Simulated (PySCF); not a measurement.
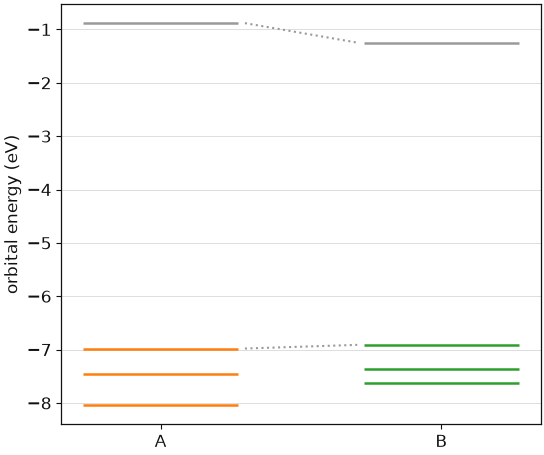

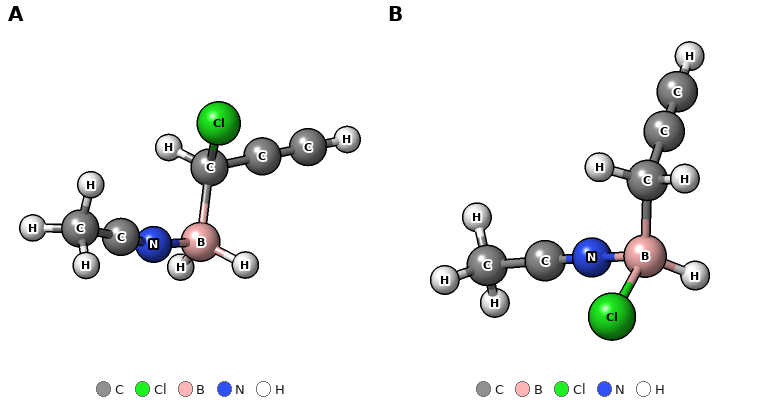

Related molecules: A is C₅H₇BClN, SMILES C#C[C@H](Cl)[BH2-][N+]#CC; B is C₅H₇BClN, SMILES C#CC[B@@H-](Cl)[N+]#CC. Frontier orbital energies, PBE0/def2-SVPD in PySCF, at a GFN2-xTB geometry (no frequency check); drawn are at most three filled levels and, in grey, the LUMO with any level within 0.03 eV of it; dotted lines join the HOMOs and the LUMOs.

Question: What does the change do to the frontier levels?

Answer: From A to B the HOMO rises by 0.07 eV and the LUMO falls by 0.36 eV, so the separation goes from 6.10 to 5.66 eV.

Limits of at least one run: one conformer of a flexible molecule; the tight-binding geometry is rougher than a DFT one and adds to the error.

Time and hardware: of two timed runs behind this (TDDFT PBE0/def2-SVPD; inputs of 15 atoms), the shorter took 46 s of wall time and the longer 48 s, on one thread of Arm Neoverse V1. The hosts were shared with other jobs.
